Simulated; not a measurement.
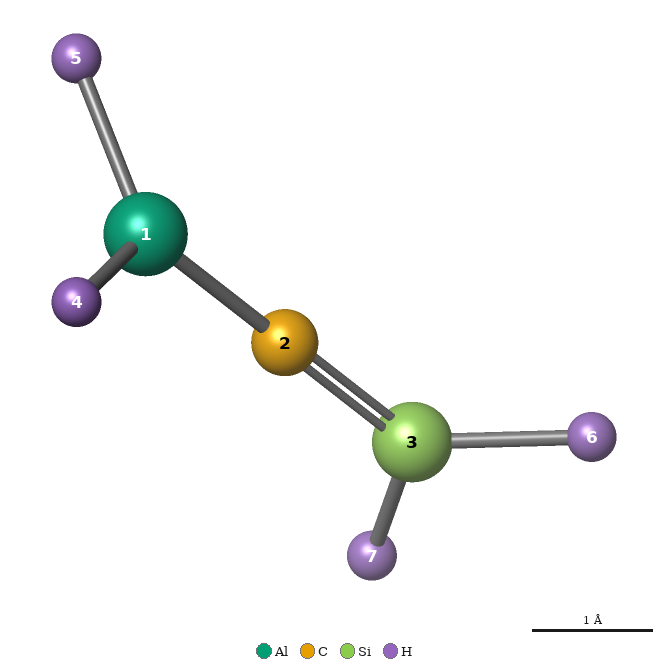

Numbered structure. The species has charge −1 and is a spin singlet. The computed structure is the end point of a PBE0-D4/def2-TZVPD optimisation. No frequency run is at hand to confirm it as a minimum.

Give these bond angles: C2–Al1–H4, H4–Al1–H5, Al1–C2–Si3, C2–Si3–H6, H6–Si3–H7.

```
     angle  degrees
 C2–Al1–H4    124.0
 H4–Al1–H5    112.0
Al1–C2–Si3    179.9
 C2–Si3–H6    127.3
 H6–Si3–H7    105.4
```

Time and hardware: the PBE0-D4/def2-TZVPD relaxation behind this (7 atoms in its input) took 1.7 min of wall time on 2 threads of Intel Xeon Platinum 8175M. The host was shared, and the program was a development build.
